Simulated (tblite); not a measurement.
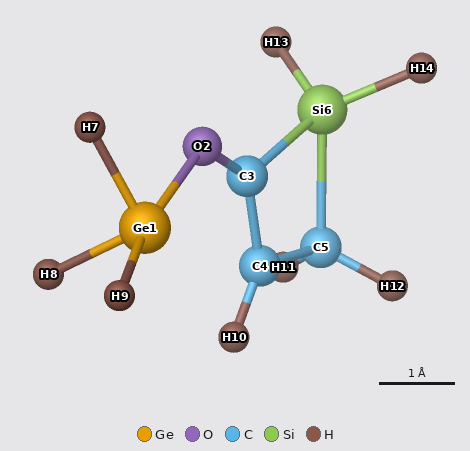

*The input geometry (ball-and-stick view, seen at a tilt; atoms are numbered from 1 in the order of the input). Sticks mark near contacts.*

**Frequency calculation, with input and output: C$_{3}$H$_{8}$GeOSi (charge −1)**

C$_{3}$H$_{8}$GeOSi, charge −1, multiplicity 2, computed with GFN2-xTB harmonic vibrations, gas phase (tblite 0.8.0).

It belongs to a series of runs on one base structure; here: electron added.

**Input**
```
{"job": {"kind": "ir", "xc": "GFN2-xTB", "basis": "xTB"}, "charge": -1, "multiplicity": 2}
Ge     2.882846     0.576534    -0.148519
O      0.983968     0.407429     0.823682
C     -0.174080     0.109583     0.355017
C     -0.610823    -0.423879    -0.811340
C     -2.114918    -0.508386    -0.696657
Si    -1.945965     0.264486     1.049616
H      3.546293     0.637350     1.317266
H      3.143666    -1.020797    -0.358845
H      4.514739     1.126785    -1.060831
H     -0.020147    -0.712164    -1.671179
H     -2.509075    -1.528798    -0.755586
H     -2.652065     0.080629    -1.448141
H     -2.426492    -0.573474     2.161364
H     -2.618624     1.564229     1.221987
```

The first line tells a small driver script what to run in tblite; the rest is the geometry in Å.

Hardware: 1 CPU thread, shared host.

Launch command:
```bash
OMP_NUM_THREADS=1 python <driver script> task.json out
```

**Output**
```
mode    cm-1     km/mol
  1      26.8      0.21
  2      62.8      2.06
  3      78.5      4.74
  4     146.3     39.98
  5     186.8      1.28
  6     280.3     89.27
  7     317.8     38.77
  8     351.7     56.20
  9     401.7    113.62
 10     472.4     10.01
 11     519.2     11.04
 12     551.3     12.58
 13     600.7    283.82
 14     657.5    135.74
 15     670.5    135.87
 16     714.3     62.83
 17     715.9     42.17
 18     764.2      0.79
 19     792.7     20.11
 20     816.3    848.01
 21     834.1    410.59
 22     920.1   1673.65
 23    1004.7      5.60
 24    1067.2      2.95
 25    1143.5     85.89
 26    1176.6    819.60
 27    1183.8    330.64
 28    1260.8     70.87
 29    1347.1   1389.31
 30    1507.9     41.61
 31    1630.5    209.85
 32    2127.4    661.30
 33    2163.6    309.51
 34    2868.9    132.33
 35    2911.6    205.74
 36    3017.8     87.72
```

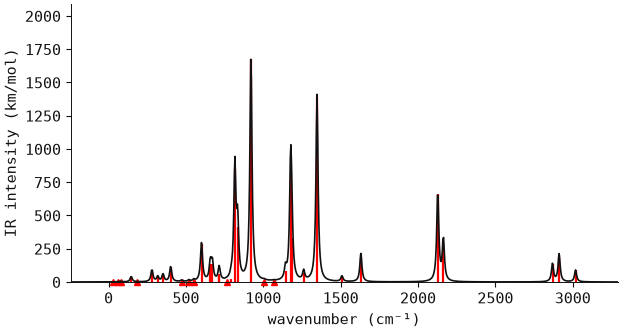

*Harmonic infrared spectrum, unscaled: sticks (degenerate modes added up, dark ones marked on the axis) with a Lorentzian envelope of 16 cm⁻¹ full width, scaled to the tallest stick.*

36 modes from 27 to 3018 cm⁻¹, none imaginary. The strongest line is at 920 cm⁻¹ (1674 km/mol).

**Results in brief**

```tsv
quantity	value
outcome	converged
total energy	−499.0946 eV
zero-point energy	50.4540 kcal/mol
peak memory	0.18 GiB
```

Timing: the GFN2-xTB harmonic vibrations run behind this (14 atoms in its input) took 0.35 s of wall time on one thread of Arm Neoverse V2. The machine was shared, so the time is rough.
